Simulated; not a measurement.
**Run report: FeCo₃, geometry relaxation (part 1 of 3)**

The run: geometry relaxation of FeCo₃ (P-6m2, 4 atoms in the cell). Method and program: DFT PBE, scalar-relativistic, plane waves, PAW, spin-polarised.

The structure was made by a generator, so it may or may not be a known phase. Figures and captions count atoms from 1; the log counts them from 0 in places.

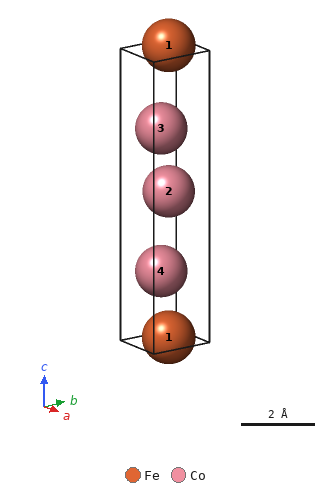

The input geometry (spheres-only view of the cell of the calculation, seen slightly off an axis; atoms are numbered from 1 in the order of the input).

## Input
```yaml
crystal:
  lattice:
    - [2.4963591285, 0.0, 0.0]
    - [-1.2481795642, 2.1619104222, 0.0]
    - [0.0, 0.0, 8.2176534059]
  atoms:
    - { symbol: Fe, position: [0.3333333333, 0.6666666667, 0.0], spin: 2.67 }
    - { symbol: Co, position: [0.3333333333, 0.6666666667, 0.5], spin: 1.84 }
    - { symbol: Co, position: [0.6666666667, 0.3333333333, 0.7443822917], spin: 1.86 }
    - { symbol: Co, position: [0.6666666667, 0.3333333333, 0.2556177083], spin: 1.86 }
basis:
  ecutwfc: 420
kpoints:
  mp_grid: { grid: [24, 24, 6] }
hamiltonian:
  xc: pbe
scf:
  occupations: { method: gaussian, width: 0.2 }
output:
  forces: true
  stress: true
  eigenvalues: true
  populations: true
  write_density: true
  write_potential: true
  elf: true
  volumetric_format: npy
magnetization:
  spin_polarized: true
relax:
  adjacent_minimum: "off"
  f_tol: 0.001
  max_steps: 60
  cell: { stress_tol: 0.01 }
```

Launch command:
```bash
dft run input.yaml --threads 4 --pin off --max-ram 8192MiB --backend cpu --events-out ev --progress --plain --runs-dir out
```

## Output
```
Engine: dft, x86_64-unknown-linux-gnu
Pseudopotentials: kind: paw
Pseudopotential: Fe, paw, valence charge 16, recommended cutoff 420 eV (normal), Fe.paw
Pseudopotential: Co, paw, valence charge 17, recommended cutoff 420 eV (normal), Co.paw
Functional definition: PBE
  parameter kappa = 0.804
  parameter beta = 0.06672455060314922
  exchange = pbe_x(kappa = kappa, mu = beta*pi^2/3)
  correlation = pbe_c(beta = beta)
Crystal: 4 atoms, lattice volume = 44.350 Å³
Basis set: ecut = 420 eV, 849 PW (Γ), exchange–correlation on 36×36×120 points (8 copies of the dense FFT grid, shifted against one another)
Bands: 46, of which v1, the nominal top of the filled ones, is band 34 counted from 1 (33 counted from 0)
Symmetry: 12 space group operations
Space group: P-6m2 (ITA 187), of the structure as read, at distance tolerance 3.5e-5 Å
Magnetic group: BNS 187.209 (UNI 1439), of the structure as read, at distance tolerance 3.5e-5 Å
k-points: 244 of 3456 (time reversal used)
Non-local potential: Fe, projectors of the file, l = 0: 3, l = 1: 2, l = 2: 3, l = 3: 1
Non-local potential: Co, projectors of the file, l = 0: 3, l = 1: 2, l = 2: 3, l = 3: 1
PAW form: soft (Blöchl's): semilocal exchange-correlation on the pseudo side does not see the compensation charge
PAW one-centre angular grid: Fe, 590 points (default); XC on 64 Gauss nodes
PAW one-centre angular grid: Co, 590 points (default); XC on 64 Gauss nodes
Initial density: superposition of atomic densities (chi_scale 0.1, normalization cell)
Starting moments: Σ|m| = 8.23 μB on 4 of 4 sites
Initial wavefunctions: pseudopotential atomic-orbital guess
Functional: x = pbe(κ = 0.804, μ = 0.2195149727645171), c = pbe(β = 0.06672455060314922)
SCF iter   1: F=—  HF=-19857.785128 eV  |F-HF|=—  |Δ(HF+E_count)|=         —  Δρ=9.06e-2 (↑4.54e-2 ↓9.06e-2)  dr2=4.71e0  dr2_m=3.01e-1  M=7.504 μB ∫|m|=7.774 μB  β_m=0.30  ethr=3.10e-3  ⟨swp⟩=5.2  Hψ=70209  notcnv=0  defer=384
Mixer restart at iter 1: flushing history
preconditioner: auto → Kerker (q_TF=auto, 2.923 Å⁻¹)  [metal: Δε(μ)=0.004 eV  Ē_g=8.952 eV  σ=0.200 eV  W_gap=0.01  n_scr=12 (ndim 8)  ℏωp=33.0 eV  f_vac=0.000  D(μ)=4.54/eV (n_scr^D=64)]
spin=Collinear: Kerker preconditioning applied to the charge; magnetization (m = ρ↑ − ρ↓) channel mixes plain (no charge-response kernel on spin).
SCF iter   2: F=—  HF=-19856.318939 eV  |F-HF|=—  |Δ(HF+E_count)|=    1.47e0  Δρ=3.83e-2 (↑1.60e-2 ↓3.83e-2)  dr2=3.60e-1  dr2_m=2.44e-1  M=7.577 μB ∫|m|=7.912 μB  β_m=0.36  ethr=3.10e-3  ⟨swp⟩=2.3  Hψ=36519  notcnv=0  defer=2055
SCF iter   3: F=—  HF=-19857.401150 eV  |F-HF|=—  |Δ(HF+E_count)|=    1.08e0  Δρ=2.01e-2 (↑2.01e-2 ↓1.16e-2)  dr2=3.17e-2  dr2_m=8.84e-2  M=7.520 μB ∫|m|=7.944 μB  β_m=0.59  ethr=5.37e-4  ⟨swp⟩=1.7  Hψ=26266  notcnv=0  defer=2055
SCF iter   4: F=—  HF=-19858.531210 eV  |F-HF|=—  |Δ(HF+E_count)|=         —  Δρ=1.45e-2 (↑1.36e-2 ↓1.45e-2)  dr2=2.06e-1  dr2_m=8.50e-3  M=7.349 μB ∫|m|=7.864 μB  β_m=0.59  ethr=4.73e-5  ⟨swp⟩=2.0  Hψ=43080  notcnv=0  defer=2050
Mixer restart at iter 4: flushing history
SCF iter   5: F=—  HF=-19858.748539 eV  |F-HF|=—  |Δ(HF+E_count)|=   2.17e-1  Δρ=6.20e-3 (↑6.20e-3 ↓3.42e-3)  dr2=1.51e-2  dr2_m=4.12e-3  M=7.299 μB ∫|m|=7.845 μB  β_m=0.60  ethr=4.73e-5  ⟨swp⟩=2.0  Hψ=44075  notcnv=0  defer=2044
SCF iter   6: F=—  HF=-19858.775558 eV  |F-HF|=—  |Δ(HF+E_count)|=   2.70e-2  Δρ=7.09e-3 (↑4.31e-3 ↓7.09e-3)  dr2=5.11e-2  dr2_m=1.54e-3  M=7.268 μB ∫|m|=7.827 μB  β_m=0.69  ethr=2.25e-5  ⟨swp⟩=2.0  Hψ=41489  notcnv=0  defer=2053
SCF iter   7: F=—  HF=-19858.783960 eV  |F-HF|=—  |Δ(HF+E_count)|=   8.40e-3  Δρ=2.26e-3 (↑1.81e-3 ↓2.26e-3)  dr2=3.45e-3  dr2_m=1.07e-4  M=7.235 μB ∫|m|=7.817 μB  β_m=0.70  ethr=2.25e-5  ⟨swp⟩=2.0  Hψ=40390  notcnv=0  defer=2077
SCF iter   8: F=—  HF=-19858.787330 eV  |F-HF|=—  |Δ(HF+E_count)|=   3.37e-3  Δρ=2.29e-3 (↑2.26e-3 ↓2.29e-3)  dr2=2.82e-3  dr2_m=6.85e-4  M=7.229 μB ∫|m|=7.809 μB  β_m=0.79  ethr=5.15e-6  ⟨swp⟩=2.0  Hψ=33453  notcnv=0  defer=2075
SCF iter   9: F=—  HF=-19858.787309 eV  |F-HF|=—  |Δ(HF+E_count)|=   2.16e-5  Δρ=8.50e-4 (↑8.04e-4 ↓8.50e-4)  dr2=9.16e-4  dr2_m=1.57e-5  M=7.242 μB ∫|m|=7.819 μB  β_m=0.86  ethr=4.21e-6  ⟨swp⟩=2.0  Hψ=39027  notcnv=0  defer=2074
SCF iter  10: F=—  HF=-19858.787626 eV  |F-HF|=—  |Δ(HF+E_count)|=   3.17e-4  Δρ=3.59e-4 (↑3.59e-4 ↓3.59e-4)  dr2=1.69e-4  dr2_m=3.56e-6  M=7.236 μB ∫|m|=7.815 μB  β_m=0.74  ethr=1.37e-6  ⟨swp⟩=2.0  Hψ=30509  notcnv=0  defer=2074
SCF iter  11: F=—  HF=-19858.787629 eV  |F-HF|=—  |Δ(HF+E_count)|=   2.89e-6  Δρ=3.70e-4 (↑3.70e-4 ↓2.83e-4)  dr2=1.15e-4  dr2_m=2.71e-6  M=7.232 μB ∫|m|=7.812 μB  β_m=0.59  ethr=2.53e-7  ⟨swp⟩=2.0  Hψ=36677  notcnv=0  defer=2075
SCF iter  12: F=—  HF=-19858.787623 eV  |F-HF|=—  |Δ(HF+E_count)|=   6.58e-6  Δρ=1.67e-4 (↑1.67e-4 ↓9.89e-5)  dr2=1.63e-5  dr2_m=5.49e-7  M=7.233 μB ∫|m|=7.813 μB  β_m=0.80  ethr=1.71e-7  ⟨swp⟩=1.9  Hψ=27261  notcnv=0  defer=2075
SCF iter  13: F=—  HF=-19858.787623 eV  |F-HF|=—  |Δ(HF+E_count)|=   8.98e-7  Δρ=4.10e-5 (↑2.06e-5 ↓4.10e-5)  dr2=1.23e-6  dr2_m=1.56e-7  M=7.234 μB ∫|m|=7.814 μB  β_m=0.90  ethr=2.44e-8  ⟨swp⟩=2.0  Hψ=30407  notcnv=0  defer=2075
SCF iter  14: F=—  HF=-19863.571186 eV  |F-HF|=—  |Δ(HF+E_count)|=         —  Δρ=3.56e-1 (↑3.56e-1 ↓3.45e-1)  dr2=4.98e-2  dr2_m=4.98e1  M=-0.367 μB ∫|m|=4.745 μB  β_m=1.00  ethr=1.84e-9  ⟨swp⟩=1.7  Hψ=27217  notcnv=0  defer=2075
Mixer restart at iter 14: flushing history
SCF iter  15: F=—  HF=-19858.618041 eV  |F-HF|=—  |Δ(HF+E_count)|=    4.95e0  Δρ=7.24e-2 (↑4.15e-2 ↓7.24e-2)  dr2=2.90e-1  dr2_m=1.31e0  M=-1.147 μB ∫|m|=5.776 μB  β_m=0.90  ethr=7.46e-5  ⟨swp⟩=3.2  Hψ=48762  notcnv=0  defer=2155
SCF iter  16: F=—  HF=-19858.655299 eV  |F-HF|=—  |Δ(HF+E_count)|=   3.73e-2  Δρ=4.95e-2 (↑4.95e-2 ↓1.30e-2)  dr2=4.56e-1  dr2_m=3.18e-1  M=-1.595 μB ∫|m|=6.034 μB  β_m=0.95  ethr=7.46e-5  ⟨swp⟩=2.1  Hψ=47177  notcnv=0  defer=2002
SCF iter  17: F=—  HF=-19858.912819 eV  |F-HF|=—  |Δ(HF+E_count)|=   2.58e-1  Δρ=6.91e-2 (↑1.92e-2 ↓6.91e-2)  dr2=1.12e0  dr2_m=5.43e-1  M=-2.291 μB ∫|m|=6.474 μB  β_m=0.50  ethr=7.46e-5  ⟨swp⟩=3.9  Hψ=54977  notcnv=0  defer=1994
SCF iter  18: F=—  HF=-19858.562671 eV  |F-HF|=—  |Δ(HF+E_count)|=   3.50e-1  Δρ=1.86e-2 (↑1.86e-2 ↓1.62e-2)  dr2=7.35e-2  dr2_m=1.08e-1  M=-2.486 μB ∫|m|=6.510 μB  β_m=0.88  ethr=7.46e-5  ⟨swp⟩=2.0  Hψ=46770  notcnv=0  defer=1953
SCF iter  19: F=—  HF=-19858.620362 eV  |F-HF|=—  |Δ(HF+E_count)|=   5.77e-2  Δρ=2.71e-2 (↑2.71e-2 ↓1.49e-2)  dr2=1.48e-1  dr2_m=1.27e-1  M=-3.021 μB ∫|m|=6.372 μB  β_m=0.79  ethr=7.46e-5  ⟨swp⟩=2.0  Hψ=42060  notcnv=0  defer=1953
SCF iter  20: F=—  HF=-19858.557733 eV  |F-HF|=—  |Δ(HF+E_count)|=   6.26e-2  Δρ=7.51e-3 (↑7.51e-3 ↓2.30e-3)  dr2=9.84e-3  dr2_m=8.44e-3  M=-3.025 μB ∫|m|=6.374 μB  β_m=0.90  ethr=7.46e-5  ⟨swp⟩=2.0  Hψ=45394  notcnv=0  defer=1892
SCF iter  21: F=—  HF=-19858.564111 eV  |F-HF|=—  |Δ(HF+E_count)|=         —  Δρ=7.33e-3 (↑7.33e-3 ↓2.13e-3)  dr2=3.02e-2  dr2_m=3.37e-3  M=-3.008 μB ∫|m|=6.363 μB  ethr=1.47e-5  ⟨swp⟩=2.2  Hψ=31643  notcnv=0  defer=1884
Mixer restart at iter 21: flushing history
SCF iter  22: F=—  HF=-19858.787624 eV  |F-HF|=—  |Δ(HF+E_count)|=         —  Δρ=1.03e-5 (↑4.88e-6 ↓1.03e-5)  dr2=8.71e-8  dr2_m=1.07e-8  M=7.234 μB ∫|m|=7.814 μB  β_m=0.90  ethr=1.84e-9  ⟨swp⟩=3.6  Hψ=60043  notcnv=0  defer=1285
SCF iter  23: F=—  HF=-19858.787624 eV  |F-HF|=—  |Δ(HF+E_count)|=   8.28e-9  Δρ=8.88e-6 (↑8.29e-6 ↓8.88e-6)  dr2=8.40e-8  dr2_m=5.13e-10  M=7.234 μB ∫|m|=7.814 μB  β_m=0.74  ethr=1.30e-10  ⟨swp⟩=2.2  Hψ=34585  notcnv=0  defer=1279
iter 24 did not close the SCF: its close was put off until two iterations running show no level that it waits for move by more than its bar (scf_convergence_deferred on its scf_iter line)
SCF iter  24: F=-19858.787624 eV  HF=-19858.787624 eV  |F-HF|=6.69e-9  |Δ(HF+E_count)|=  5.57e-10  Δρ=3.74e-6 (↑2.30e-6 ↓3.74e-6)  dr2=8.89e-9  dr2_m=1.26e-9  M=7.234 μB ∫|m|=7.814 μB  β_m=0.67  ethr=1.25e-10  ⟨swp⟩=10.3  Hψ=146903  notcnv=0
SCF iter  25: F=—  HF=-19858.787624 eV  |F-HF|=—  |Δ(HF+E_count)|=   1.86e-9  Δρ=8.13e-6 (↑3.68e-6 ↓8.13e-6)  dr2=1.07e-7  dr2_m=2.62e-9  M=7.234 μB ∫|m|=7.814 μB  β_m=0.83  ethr=1.33e-11  ⟨swp⟩=2.0  Hψ=28976  notcnv=0
SCF iter  26: F=-19858.787624 eV  HF=-19858.787624 eV  |F-HF|=2.26e-8  |Δ(HF+E_count)|=   1.67e-9  Δρ=6.00e-6 (↑2.07e-6 ↓6.00e-6)  dr2=2.40e-8  dr2_m=1.69e-9  M=7.234 μB ∫|m|=7.814 μB  ethr=1.33e-11  ⟨swp⟩=5.0  Hψ=107555  notcnv=0
SCF 1 converged in 26 iterations: F = -19858.787624 eV  dr2 = 2.40e-8
  greatest PAW one-centre occupation: 1.002 electrons in one spin orbital (limit 2), on the Fe atom at site 0 (counted from 0), in its partial waves of l = 1
relax step   1: F+E_penalty+E_count = -19858.78762351 eV  Δ(F+E_penalty+E_count) = +0.000e0 eV  max|allowed force component| = 6.609e-3 eV/Å  Δτ_max = 0.0000 Å  P = +0.167 GPa  Ω = 44.350 Å³  (26 SCF iters, dr2 threshold 1.00e-7 eV, accepted)
Crystal: 4 atoms, lattice volume = 44.370 Å³
Initial density: handed on by an earlier stage of this run
Starting moments: Σ|m| = 8.23 μB on 4 of 4 sites; this step starts from the density that it was given
Initial wavefunctions: those handed on with the density
iter 1 solved again at ethr=1.15e-8 eV; its pass at ethr=3.10e-3 eV (dr2=7.71e-6 eV) is discarded
SCF iter   1: F=—  HF=-19858.787633 eV  |F-HF|=—  |Δ(HF+E_count)|=         —  Δρ=1.67e-4 (↑1.67e-4 ↓7.98e-5)  dr2=9.14e-6  dr2_m=3.64e-6  M=7.236 μB ∫|m|=7.816 μB  β_m=0.65  ethr=1.15e-8  ⟨swp⟩=2.0  Hψ=87493  notcnv=0
preconditioner: auto → none  [metal: Δε(μ)=0.002 eV  Ē_g=9.263 eV  σ=0.200 eV  W_gap=0.01  n_scr=4 (ndim 8)  ℏωp=33.0 eV  f_vac=0.000  D(μ)=4.27/eV (n_scr^D=52)]
SCF iter   2: F=—  HF=-19858.787632 eV  |F-HF|=—  |Δ(HF+E_count)|=   4.45e-7  Δρ=1.31e-4 (↑1.31e-4 ↓1.16e-4)  dr2=1.31e-5  dr2_m=1.65e-7  M=7.235 μB ∫|m|=7.816 μB  β_m=0.30  ethr=1.15e-8  ⟨swp⟩=2.0  Hψ=39258  notcnv=0
SCF iter   3: F=—  HF=-19858.787629 eV  |F-HF|=—  |Δ(HF+E_count)|=   2.91e-6  Δρ=4.22e-5 (↑2.98e-5 ↓4.22e-5)  dr2=1.01e-7  dr2_m=4.77e-7  M=7.236 μB ∫|m|=7.816 μB  β_m=0.56  ethr=1.15e-8  ⟨swp⟩=2.5  Hψ=37676  notcnv=0
SCF iter   4: F=—  HF=-19858.787631 eV  |F-HF|=—  |Δ(HF+E_count)|=   1.52e-6  Δρ=2.09e-5 (↑9.54e-6 ↓2.09e-5)  dr2=1.64e-7  dr2_m=5.45e-8  M=7.236 μB ∫|m|=7.816 μB  β_m=0.75  ethr=1.50e-10  ⟨swp⟩=2.0  Hψ=39149  notcnv=0
SCF iter   5: F=—  HF=-19858.787631 eV  |F-HF|=—  |Δ(HF+E_count)|=   4.31e-7  Δρ=2.39e-5 (↑2.39e-5 ↓8.32e-6)  dr2=3.26e-7  dr2_m=4.50e-8  M=7.236 μB ∫|m|=7.817 μB  β_m=0.61  ethr=1.50e-10  ⟨swp⟩=2.0  Hψ=38965  notcnv=0
SCF iter   6: F=—  HF=-19858.787631 eV  |F-HF|=—  |Δ(HF+E_count)|=   3.08e-8  Δρ=8.37e-6 (↑4.36e-6 ↓8.37e-6)  dr2=3.17e-7  dr2_m=1.20e-8  M=7.236 μB ∫|m|=7.817 μB  β_m=0.43  ethr=1.50e-10  ⟨swp⟩=2.0  Hψ=37786  notcnv=0
SCF iter   7: F=—  HF=-19858.787631 eV  |F-HF|=—  |Δ(HF+E_count)|=   2.76e-8  Δρ=3.47e-6 (↑3.47e-6 ↓2.09e-6)  dr2=8.60e-9  dr2_m=2.26e-9  M=7.236 μB ∫|m|=7.817 μB  β_m=0.47  ethr=1.50e-10  ⟨swp⟩=2.0  Hψ=27425  notcnv=0
SCF iter   8: F=-19858.787631 eV  HF=-19858.787631 eV  |F-HF|=9.48e-9  |Δ(HF+E_count)|=  7.53e-10  Δρ=3.66e-6 (↑1.73e-6 ↓3.66e-6)  dr2=9.97e-9  dr2_m=1.11e-9  M=7.236 μB ∫|m|=7.817 μB  ethr=1.28e-11  ⟨swp⟩=4.9  Hψ=110381  notcnv=0
SCF 2 converged in 8 iterations: F = -19858.787631 eV  dr2 = 9.97e-9
relax step   2: F+E_penalty+E_count = -19858.78763142 eV  Δ(F+E_penalty+E_count) = -7.910e-6 eV  max|allowed force component| = 3.899e-3 eV/Å  Δτ_max = 0.0002 Å  P = +0.080 GPa  Ω = 44.370 Å³  energy of the carried Pulay correction = -1.992e-5 eV  (8 SCF iters, dr2 threshold 2.40e-7 eV, accepted)
Crystal: 4 atoms, lattice volume = 44.389 Å³
iter 1 solved again at ethr=1.18e-8 eV; its pass at ethr=3.10e-3 eV (dr2=7.89e-6 eV) is discarded
SCF iter   1: F=—  HF=-19858.787625 eV  |F-HF|=—  |Δ(HF+E_count)|=         —  Δρ=1.57e-4 (↑1.57e-4 ↓8.18e-5)  dr2=9.42e-6  dr2_m=3.03e-6  M=7.238 μB ∫|m|=7.819 μB  β_m=0.65  ethr=1.18e-8  ⟨swp⟩=2.0  Hψ=87505  notcnv=0
preconditioner: auto → none  [metal: Δε(μ)=0.001 eV  Ē_g=9.262 eV  σ=0.200 eV  W_gap=0.00  n_scr=4 (ndim 8)  ℏωp=33.0 eV  f_vac=0.000  D(μ)=4.28/eV (n_scr^D=52)]
SCF iter   2: F=—  HF=-19858.787625 eV  |F-HF|=—  |Δ(HF+E_count)|=   1.09e-7  Δρ=1.26e-4 (↑1.26e-4 ↓1.15e-4)  dr2=1.40e-5  dr2_m=2.21e-7  M=7.238 μB ∫|m|=7.819 μB  β_m=0.33  ethr=1.18e-8  ⟨swp⟩=2.0  Hψ=39246  notcnv=0
SCF iter   3: F=—  HF=-19858.787622 eV  |F-HF|=—  |Δ(HF+E_count)|=   3.04e-6  Δρ=4.55e-5 (↑3.14e-5 ↓4.55e-5)  dr2=7.22e-7  dr2_m=5.15e-7  M=7.238 μB ∫|m|=7.819 μB  β_m=0.47  ethr=1.18e-8  ⟨swp⟩=2.4  Hψ=37066  notcnv=0
SCF iter   4: F=—  HF=-19858.787623 eV  |F-HF|=—  |Δ(HF+E_count)|=   1.24e-6  Δρ=3.23e-5 (↑2.41e-5 ↓3.23e-5)  dr2=2.77e-6  dr2_m=2.39e-7  M=7.238 μB ∫|m|=7.819 μB  β_m=0.47  ethr=1.08e-9  ⟨swp⟩=2.0  Hψ=35705  notcnv=0
SCF iter   5: F=—  HF=-19858.787623 eV  |F-HF|=—  |Δ(HF+E_count)|=   4.24e-7  Δρ=2.06e-5 (↑5.05e-6 ↓2.06e-5)  dr2=1.77e-7  dr2_m=5.02e-8  M=7.239 μB ∫|m|=7.819 μB  β_m=0.73  ethr=1.08e-9  ⟨swp⟩=2.0  Hψ=27990  notcnv=0
SCF iter   6: F=—  HF=-19858.787624 eV  |F-HF|=—  |Δ(HF+E_count)|=   4.60e-7  Δρ=2.47e-5 (↑2.47e-5 ↓1.18e-5)  dr2=3.72e-7  dr2_m=3.51e-8  M=7.239 μB ∫|m|=7.820 μB  β_m=0.53  ethr=2.65e-10  ⟨swp⟩=2.0  Hψ=38849  notcnv=0
SCF iter   7: F=—  HF=-19858.787624 eV  |F-HF|=—  |Δ(HF+E_count)|=   6.78e-8  Δρ=3.91e-6 (↑3.91e-6 ↓2.39e-6)  dr2=5.41e-9  dr2_m=2.30e-9  M=7.239 μB ∫|m|=7.820 μB  β_m=0.64  ethr=2.65e-10  ⟨swp⟩=2.0  Hψ=32285  notcnv=0
SCF iter   8: F=-19858.787624 eV  HF=-19858.787624 eV  |F-HF|=5.86e-9  |Δ(HF+E_count)|=  4.29e-10  Δρ=2.23e-6 (↑1.68e-6 ↓2.23e-6)  dr2=6.38e-9  dr2_m=5.60e-10  M=7.239 μB ∫|m|=7.820 μB  ethr=8.07e-12  ⟨swp⟩=4.7  Hψ=114999  notcnv=0
SCF 3 converged in 8 iterations: F = -19858.787624 eV  dr2 = 6.38e-9
relax step   3: F+E_penalty+E_count = -19858.78762384 eV  Δ(F+E_penalty+E_count) = +7.580e-6 eV  max|allowed force component| = 1.610e-5 eV/Å  Δτ_max = 0.0003 Å  P = -0.004 GPa  Ω = 44.389 Å³  energy of the carried Pulay correction = -3.917e-5 eV  (8 SCF iters, dr2 threshold 6.92e-8 eV, accepted)
Initial wavefunctions: pseudopotential atomic-orbital guess (no wavefunctions were taken with the density)
iter 1 solved again at ethr=4.02e-9 eV; its pass at ethr=3.10e-3 eV (dr2=2.69e-6 eV) is discarded
```

The PBE cell relaxation behind this (4 atoms in its input) needed 4.2 min of wall time on 4 threads of Intel Xeon at 2.7 GHz, with a peak memory of 1.4 GiB. The host was shared with other jobs. The program was a development build.
